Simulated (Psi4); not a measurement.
# UDSD-PBEP86/def2-TZVPPD (density fitting for correlation) run of NH2 (SMILES [NH2])

What is the vertical ionisation energy of NH2 at UDSD-PBEP86/def2-TZVPPD (density fitting for correlation)? 

The calculation is run with Psi4 1.11.

## 1. The system as given

NH2 has 3 atoms, charge 0, and is taken as a doublet. As SMILES, `[NH2]`. The coordinates come from a PBE0-D4/def2-TZVP relaxation.

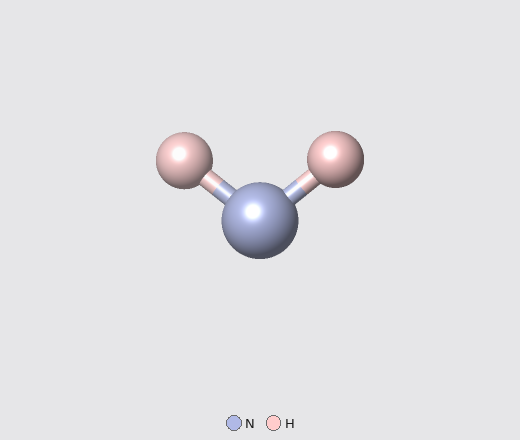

Viewed from a chosen angle; nitrogen light blue, hydrogen pink.

## 2. A single-point energy at UDSD-PBEP86/def2-TZVPPD (density fitting for correlation)

File h2n.in:

```
memory 2200 mb

molecule system {
  0 2
  N      0.63700778    -0.37796412     0.31403469
  H      0.24708169     1.52296808     0.30127904
  H     -0.88408947    -1.14498506    -0.61529483
  units bohr
  symmetry c1
  no_reorient
  no_com
}

set {
  reference            uks
  puream               true
  e_convergence        1e-09
  d_convergence        1e-08
  scf_type             pk
  dft_radial_points    99
  dft_spherical_points 590
  num_frozen_docc      1
  maxiter              100
}

E, wfn = energy("dsd-pbep86/def2-TZVPPD", return_wfn=True)
```

Started as:

```console
$ psi4 h2n.in h2n.out -n 1
```

h2n.out:

```text
[...]
  Running in c1 symmetry.
[...]
  Nuclear repulsion =    7.543471866975350
[...]
  Multiplicity = 2
[...]
  Nalpha       = 5
  Nbeta        = 4
[...]
    Number of basis functions: 71
[...]
   @UKS iter   1:   -55.66405374108845   -6.00067e-01   4.40461e-03 DIIS/ADIIS
[...]
   @UKS iter  11:   -55.71055681954446   -3.97193e-12   3.07309e-09 DIIS
[...]
   @S^2 Observed:                7.566548879E-01
[...]
    Orbital Energies [Eh]
    ---------------------
    Alpha Occupied:
       1A    -15.160124     2A     -1.061885     3A     -0.590551
       4A     -0.451636     5A     -0.450525
    Alpha Virtual:
       6A      0.059297     7A      0.138149     8A      0.171563
       9A      0.178572    10A      0.210843    11A      0.228906
      12A      0.234126    13A      0.294265    14A      0.357817
      15A      0.358862    16A      0.370497    17A      0.419077
      18A      0.501244    19A      0.506479    20A      0.642536
      21A      0.654995    22A      0.680370    23A      0.712568
      24A      0.789454    25A      0.873851    26A      0.991433
[...]
  @UKS Final Energy:   -55.71055681954446
   => Energetics <=
    Nuclear Repulsion Energy =              7.5434718669753504
    One-Electron Energy =                 -90.1622380551818310
    Two-Electron Energy =                  29.0693316109825517
    DFT Exchange-Correlation Energy =      -2.1611222423205283
    Empirical Dispersion Energy =           0.0000000000000000
    VV10 Nonlocal Energy =                  0.0000000000000000
    Total Energy =                        -55.7105568195444576
[...]
 Multipole Moments:
 ------------------------------------------------------------------------------------
     Multipole            Electronic (a.u.)      Nuclear  (a.u.)        Total (a.u.)
 ------------------------------------------------------------------------------------
 L = 1.  Multiply by 2.5417464519 to convert [e a0] to [Debye]
 Dipole X            :         -4.3990419            3.8220467           -0.5769953
 Dipole Y            :          2.6101250           -2.2677658            0.3423592
 Dipole Z            :         -2.1686711            1.8842270           -0.2844440
 Magnitude           :                                                    0.7287261
[...]
```

Run time: 17 s. Hardware: 1 thread of Intel Xeon at 2.50GHz (Skylake/Cascade Lake), shared host; peak memory 0.61 GiB.

## 3. The singlet cation

File job.py:

```python
import psi4

psi4.set_memory(2200000000)
psi4.set_num_threads(1)
psi4.set_output_file('output.dat', False)

molecule = psi4.geometry("""
1 1
N      0.337090    -0.200010     0.166180
H      0.130750     0.805920     0.159430
H     -0.467840    -0.605900    -0.325600
symmetry c1
""")

psi4.set_options({
    'puream': True,
    'e_convergence': 1e-09,
    'd_convergence': 1e-08,
    'scf_type': 'pk',
    'dft_radial_points': 99,
    'dft_spherical_points': 590,
    'num_frozen_docc': 1,
})

e_tot, wfn = psi4.energy('dsd-pbep86/def2-TZVPPD', molecule=molecule, return_wfn=True)
print('E =', round(e_tot, 9))
```

Started as:

```console
$ python job.py
```

output.dat:

```text
[...]
  Running in c1 symmetry.
[...]
  Nuclear repulsion =    7.543471872528530
[...]
  Multiplicity = 1
[...]
  Nalpha       = 4
  Nbeta        = 4
[...]
    Number of basis functions: 71
[...]
   @RKS iter   1:   -55.23451551398582   -1.70529e-01   2.71189e-03 ADIIS/DIIS
[...]
   @RKS iter   8:   -55.25958708205338   -1.05658e-11   7.90330e-09 DIIS
[...]
    Orbital Energies [Eh]
    ---------------------
    Doubly Occupied:
       1A    -15.674474     2A     -1.459376     3A     -1.019483
       4A     -0.877543
[...]
  @RKS Final Energy:   -55.25958708205338
   => Energetics <=
    Nuclear Repulsion Energy =              7.5434718725285297
    One-Electron Energy =                 -86.0729968150764080
    Two-Electron Energy =                  25.3240044999936700
    DFT Exchange-Correlation Energy =      -2.0540666394991702
    Empirical Dispersion Energy =           0.0000000000000000
    VV10 Nonlocal Energy =                  0.0000000000000000
    Total Energy =                        -55.2595870820533790
[...]
 Multipole Moments:
 ------------------------------------------------------------------------------------
     Multipole            Electronic (a.u.)      Nuclear  (a.u.)        Total (a.u.)
 ------------------------------------------------------------------------------------
 L = 1.  Multiply by 2.5417464519 to convert [e a0] to [Debye]
 Dipole X            :          0.1217135           -0.9230241           -0.8013106
 Dipole Y            :         -0.0651424            0.4940110            0.4288686
 Dipole Z            :          0.0000000            0.0000000            0.0000000
 Magnitude           :                                                    0.9088603
[...]
```

Standard output:

```text
E = -55.342501188
```

It took 11 s on 1 thread of Intel Xeon at 2.50GHz (Skylake/Cascade Lake), shared host; peak memory 0.61 GiB.

## 4. What came out

At UDSD-PBEP86/def2-TZVPPD (density fitting for correlation), 1 core orbital frozen:

| quantity | value |
| --- | --- |
| doublet NH2: total energy | -55.80856 Eh |
| doublet NH2: HOMO energy (SCF part's orbitals) (highest over α and β) | -11.29 eV |
| doublet NH2: LUMO energy (SCF part's orbitals) (lowest over α and β) | 0.50 eV |
| doublet NH2: ⟨S²⟩ | 0.757 |
| singlet cation: total energy | -55.34250 Eh |
| singlet cation: HOMO energy (SCF part's orbitals) | -23.88 eV |
| singlet cation: LUMO energy (SCF part's orbitals) | -12.37 eV |
| singlet cation: HOMO–LUMO gap (SCF part's orbitals) | 11.51 eV |
| vertical ionisation energy (to the singlet cation) | 12.682 eV |

Removing an electron at fixed nuclei costs 12.68 eV (292 kcal/mol). Only the singlet of the ionised species was computed; a triplet could lie lower.
